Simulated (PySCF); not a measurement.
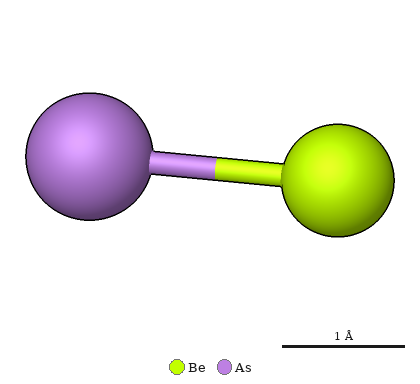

A diatomic species, drawn at its HF/STO-3G (UHF) bond length. State: neutral, quartet. Singly occupied orbitals: π↑↑ σ↑. Program: PySCF 2.14.0; non-relativistic.

Give the equilibrium distance, the harmonic wavenumber and the dissociation energy to ground-configuration atoms with B3LYP/STO-3G (UKS); HF/STO-3G (UHF); PW91/STO-3G (UKS).

The species is BeAs.

```tsv
level	r_e (Å)	ω_e (cm⁻¹)	D_e (eV)
B3LYP/STO-3G (UKS)	2.030	659	2.72
HF/STO-3G (UHF)	2.083	632	1.72
PW91/STO-3G (UKS)	2.017	668	3.11
```
